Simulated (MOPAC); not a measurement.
**CH8Cl2GaNSi (SMILES [CH3][Ga-]([Cl])([Cl])[NH2+][SiH3]) at 3 levels**

Aim: a comparison of 3 runs (AM1, PM6, PM7) of CH8Cl2GaNSi. 

Program for the calculation: MOPAC 23.2.5.

4 further runs of the same task are left out: 1 that didn't finish, 3 set aside as unsound or not needed.

## Step 1: Starting point

CH8Cl2GaNSi: 14 atoms, total charge 0, spin state singlet. SMILES: `[CH3][Ga-]([Cl])([Cl])[NH2+][SiH3]`. Geometry: a rough force-field guess. This is one conformer, not always the lowest.

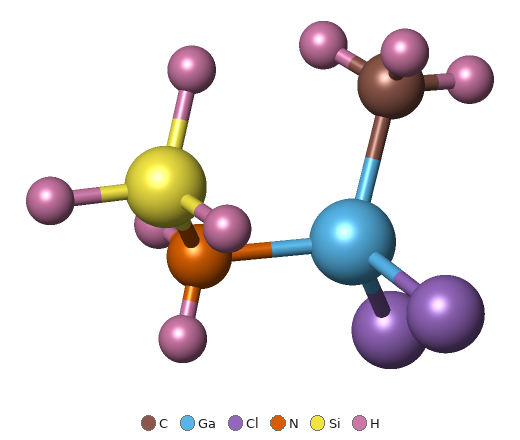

Viewed from a chosen angle; carbon brown, gallium blue, chlorine purple, nitrogen orange, silicon yellow, hydrogen pink.

## Step 2: Energy and gradient at AM1 (run 1)

Input file calc.mop:

```
AM1 DISP GRADIENTS BONDS 1SCF AUX(PRECISION=6) THREADS=1
gradient of CH8Cl2GaNSi

C -1.629100 1 -0.467500 1 1.026500 1
Ga -0.249000 1 0.942400 1 0.738000 1
Cl 1.222700 1 0.779500 1 2.330900 1
Cl -1.075100 1 2.962600 1 0.799500 1
N 0.590200 1 0.681900 1 -0.984300 1
Si 1.282100 1 -0.942800 1 -1.065100 1
H -1.198300 1 -1.354400 1 1.410400 1
H -2.139900 1 -0.613900 1 0.040500 1
H -2.417000 1 -0.020500 1 1.784400 1
H 1.356400 1 1.388000 1 -1.074200 1
H -0.126200 1 0.804900 1 -1.708000 1
H 1.956100 1 -1.125900 1 -2.351600 1
H 2.227400 1 -1.117400 1 -0.011900 1
H 0.186800 1 -1.946200 1 -0.906200 1
```

Launch:

```bash
mopac calc.mop
```

calc.out:

```text
MOPAC v23.2.5
AM1 CALCULATION RESULTS
[...]
           Empirical Formula: C H8 N Ga Cl2 Si  =    14 atoms
      MOLECULAR POINT GROUP   :   C1
[...]
     SCF FIELD WAS ACHIEVED
[...]
                              SUM =        -88.65537 KCAL/MOL = FINAL HEAT OF FORMATION
          TOTAL ENERGY            =      -1339.25320 EV
          ELECTRONIC ENERGY       =      -4196.17566 EV
          CORE-CORE REPULSION     =       2856.92246 EV
          COSMO AREA              =        179.09 SQUARE ANGSTROMS
          COSMO VOLUME            =        190.16 CUBIC ANGSTROMS
          GRADIENT NORM           =        138.28558          =       36.95838 PER ATOM
          IONIZATION POTENTIAL    =          9.935254 EV
          HOMO LUMO ENERGIES (EV) =         -9.935 -0.950
          NO. OF FILLED LEVELS    =         19
          MOLECULAR WEIGHT        =        202.8074         POINT GROUP:  C1
[...]
 DIPOLE           X         Y         Z       TOTAL
 POINT-CHG.     1.512    -4.066    -5.850     7.283
 HYBRID        -0.174     0.518    -0.768     0.942
 SUM            1.338    -3.547    -6.618     7.627
[...]
 * JOB ENDED NORMALLY *
[...]
```

Wall time 0.04 s (1 thread of Arm Neoverse N1, shared host).

## Step 3: Energy and forces at PM6 (run 2)

Input file calc.mop:

```
PM6 1SCF BONDS GRADIENTS DISP AUX(PRECISION=6) THREADS=1
CH8Cl2GaNSi, PM6

C     -1.629100 1    -0.467500 1     1.026500 1
Ga    -0.249000 1     0.942400 1     0.738000 1
Cl     1.222700 1     0.779500 1     2.330900 1
Cl    -1.075100 1     2.962600 1     0.799500 1
N      0.590200 1     0.681900 1    -0.984300 1
Si     1.282100 1    -0.942800 1    -1.065100 1
H     -1.198300 1    -1.354400 1     1.410400 1
H     -2.139900 1    -0.613900 1     0.040500 1
H     -2.417000 1    -0.020500 1     1.784400 1
H      1.356400 1     1.388000 1    -1.074200 1
H     -0.126200 1     0.804900 1    -1.708000 1
H      1.956100 1    -1.125900 1    -2.351600 1
H      2.227400 1    -1.117400 1    -0.011900 1
H      0.186800 1    -1.946200 1    -0.906200 1
```

Launch:

```bash
mopac calc.mop
```

calc.out:

```text
MOPAC v23.2.5
PM6 CALCULATION RESULTS
[...]
           Empirical Formula: C H8 N Ga Cl2 Si  =    14 atoms
      MOLECULAR POINT GROUP   :   C1
[...]
     SCF FIELD WAS ACHIEVED
[...]
                              SUM =        -91.95744 KCAL/MOL = FINAL HEAT OF FORMATION
          TOTAL ENERGY            =      -1055.98596 EV
          ELECTRONIC ENERGY       =      -3858.31396 EV
          CORE-CORE REPULSION     =       2802.32800 EV
          COSMO AREA              =        179.09 SQUARE ANGSTROMS
          COSMO VOLUME            =        190.16 CUBIC ANGSTROMS
          GRADIENT NORM           =        136.90643          =       36.58978 PER ATOM
          IONIZATION POTENTIAL    =          9.943939 EV
          HOMO LUMO ENERGIES (EV) =         -9.944 -1.396
          NO. OF FILLED LEVELS    =         19
          MOLECULAR WEIGHT        =        202.8074         POINT GROUP:  C1
[...]
 DIPOLE           X         Y         Z       TOTAL
 POINT-CHG.     1.511    -5.096    -6.872     8.687
 HYBRID         0.023     1.720    -0.443     1.776
 SUM            1.534    -3.376    -7.314     8.200
[...]
 * JOB ENDED NORMALLY *
[...]
```

Wall time 0.06 s (1 thread of Arm Neoverse N1, shared host).

## Step 4: Energy and forces at PM7 (run 3)

Input file job.mop:

```
PM7 1SCF DISP GRADIENTS BONDS AUX(PRECISION=9) THREADS=1
CH8Cl2GaNSi, PM7

C -1.629100 1 -0.467500 1 1.026500 1
Ga -0.249000 1 0.942400 1 0.738000 1
Cl 1.222700 1 0.779500 1 2.330900 1
Cl -1.075100 1 2.962600 1 0.799500 1
N 0.590200 1 0.681900 1 -0.984300 1
Si 1.282100 1 -0.942800 1 -1.065100 1
H -1.198300 1 -1.354400 1 1.410400 1
H -2.139900 1 -0.613900 1 0.040500 1
H -2.417000 1 -0.020500 1 1.784400 1
H 1.356400 1 1.388000 1 -1.074200 1
H -0.126200 1 0.804900 1 -1.708000 1
H 1.956100 1 -1.125900 1 -2.351600 1
H 2.227400 1 -1.117400 1 -0.011900 1
H 0.186800 1 -1.946200 1 -0.906200 1
```

Launch:

```bash
mopac job.mop
```

job.out:

```text
MOPAC v23.2.5
PM7 CALCULATION RESULTS
[...]
           Empirical Formula: C H8 N Ga Cl2 Si  =    14 atoms
      MOLECULAR POINT GROUP   :   C1
[...]
     SCF FIELD WAS ACHIEVED
[...]
                              SUM =        -99.38974 KCAL/MOL = FINAL HEAT OF FORMATION
          TOTAL ENERGY            =      -1115.37517 EV
          ELECTRONIC ENERGY       =      -3968.74375 EV
          CORE-CORE REPULSION     =       2853.36858 EV
          COSMO AREA              =        179.09 SQUARE ANGSTROMS
          COSMO VOLUME            =        190.16 CUBIC ANGSTROMS
          GRADIENT NORM           =        135.48612          =       36.21019 PER ATOM
          IONIZATION POTENTIAL    =         10.214680 EV
          HOMO LUMO ENERGIES (EV) =        -10.215 -0.862
          NO. OF FILLED LEVELS    =         19
          MOLECULAR WEIGHT        =        202.8074         POINT GROUP:  C1
[...]
 DIPOLE           X         Y         Z       TOTAL
 POINT-CHG.     1.639    -5.513    -7.509     9.459
 HYBRID         0.140     1.295    -0.698     1.477
 SUM            1.779    -4.218    -8.207     9.397
[...]
 * JOB ENDED NORMALLY *
[...]
```

It took 0.04 s on 1 thread of Arm Neoverse N1, shared host.

## Step 5: Overview of the runs

| run | level | heat of formation (kcal/mol) | dipole moment (D) | HOMO energy (eV) | LUMO energy (eV) | wall time |
| --- | --- | --- | --- | --- | --- | --- |
| 1 | AM1 | -88.66 | 7.63 | -9.94 | -0.95 | 0.04 s |
| 2 | PM6 | -91.96 | 8.20 | -9.94 | -1.40 | 0.06 s |
| 3 | PM7 | -99.39 | 9.40 | -10.21 | -0.86 | 0.04 s |

## Step 6: What came out

| quantity | value |
| --- | --- |
| run 3: total energy | -40.98928 Eh |
| run 3: dipole moment | 9.40 D |
| run 3: HOMO energy | -10.21 eV |
| run 3: LUMO energy | -0.86 eV |
| run 3: HOMO–LUMO gap | 9.35 eV |
| run 3: dispersion energy | -5.14 kJ/mol |
| run 3: heat of formation at this unrelaxed shape | -99.4 kcal/mol |
| run 3: largest force on an atom | 3.175 eV/Å |

**Reading.** The dipole moment (its size) runs from 7.63 D (AM1) to 9.40 D (PM7). The HOMO–LUMO gap runs from 8.55 eV (PM6) to 9.35 eV (PM7). Force-field and semi-empirical energies have zeros of their own, so their totals don't compare. All runs together took 0.14 s, the longest 0.06 s.
